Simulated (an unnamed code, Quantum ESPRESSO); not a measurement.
# In2Se2, 1 layer against a metal electrode: the electrode's level over the Fermi level at a withheld member of a series

**Set-up.** Quantum ESPRESSO 7.5, PBE, GBRV ultrasoft. The slab is relaxed neutral under PBE-D3(BJ), then held. ESM with bc3: vacuum below and a metal electrode about 6 Å above the top atoms. Fermi-Dirac smearing of 0.004 Ry and a dense mesh. Charges are set per cell from the starting area. The series steps the charge of the slab (positive: electrons removed).

| charge of the slab | electrode's level over the Fermi level (eV) |
| --- | --- |
| 1 ×10¹³ e/cm² | 6.734 |
| 2 ×10¹³ e/cm² | 7.695 |
| 3 ×10¹³ e/cm² | 8.646 |
| 4.5 ×10¹³ e/cm² | 10.069 |
| 6 ×10¹³ e/cm² | 11.494 |
| 7 ×10¹³ e/cm² | 12.445 |

To predict: What is the electrode's level over the Fermi level at 8 ×10¹³ e/cm²?

**Fit.** The rows at 6 ×10¹³ e/cm² and 7 ×10¹³ e/cm² give a slope of (12.445 − (11.494))/(7 − (6)) = 0.951, so a straight line gives 13.396 eV. A parabola through these and the row at 4.5 ×10¹³ e/cm² gives 13.397 eV.

**The withheld run.** 13.400 eV. The line misses by −0.004 and the parabola by −0.003 eV. Both misses are under 5 % of the step from the nearer row.

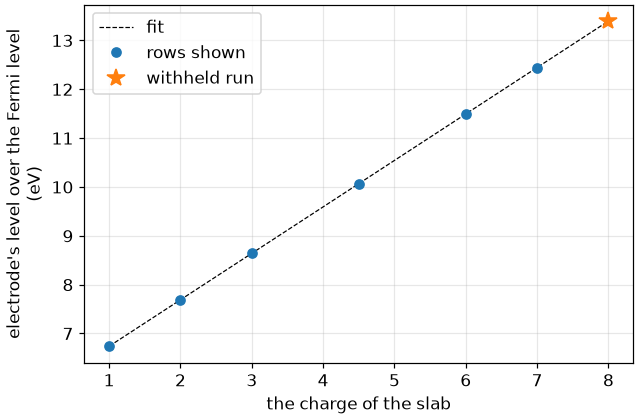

The rows shown, the fit and the withheld run.

Caveats: Vacuum fills the gap; ions don't answer the charge; added electrons can spill towards the electrode at the most negative charges. Charges count on the starting cell, which the relaxation changed by some per cent. Members without a usable value, or on the other side of zero field or charge, are not listed.

Measured cost of this study's runs, whether or not they are used above (Quantum ESPRESSO's pw.x, SCF, PBE, InSe, 4 atoms, k-mesh 18×18×1, cutoff 40 Ry): 10 runs, 90 s to 2.6 min each, on 4 MPI ranks of Intel Xeon Platinum 8375C at 2.90GHz (Ice Lake), shared host.
